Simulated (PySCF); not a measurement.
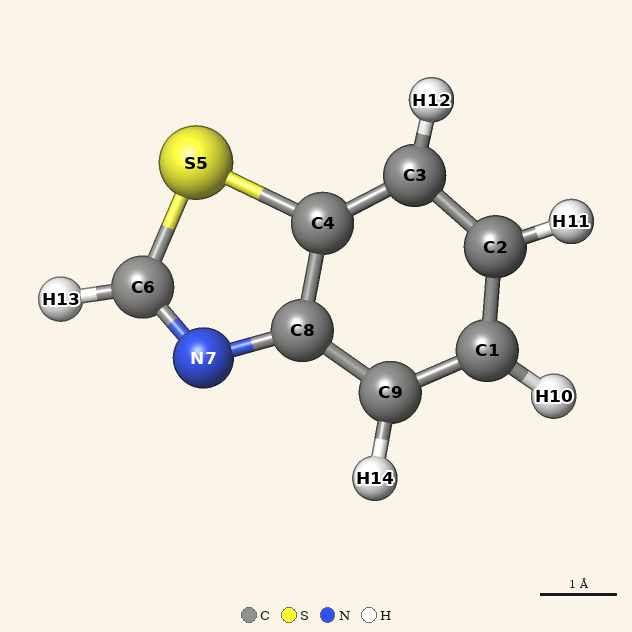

Numbered structure. Geometry: a frame of a GFN2-xTB molecular-dynamics simulation, not a minimum.

> How are the neighbours of atom 4 arranged?

C4 has 3 neighbours (C3 at 1.38, S5 at 1.89, C8 at 1.44 Å); the arrangement is trigonal planar.

> Describe the coordination of atom 9.

C9 has 3 neighbours (C1 at 1.40, C8 at 1.42, H14 at 1.15 Å); the arrangement is trigonal planar.

> Describe the coordination of atom 6.

C6 has 3 neighbours (S5 at 1.79, N7 at 1.26, H13 at 1.10 Å); the arrangement is trigonal planar.

> What is the geometry at C8?

C8 has 3 neighbours (C4 at 1.44, N7 at 1.36, C9 at 1.42 Å); the arrangement is trigonal planar.

> What is the dihedral angle C3–C4–S5–C6?

180° in size, that is anti.

Run time: the PBE0/pcSseg-1 NMR shielding run behind this (14 atoms in its input) took 62 s on one thread (processor not recorded).
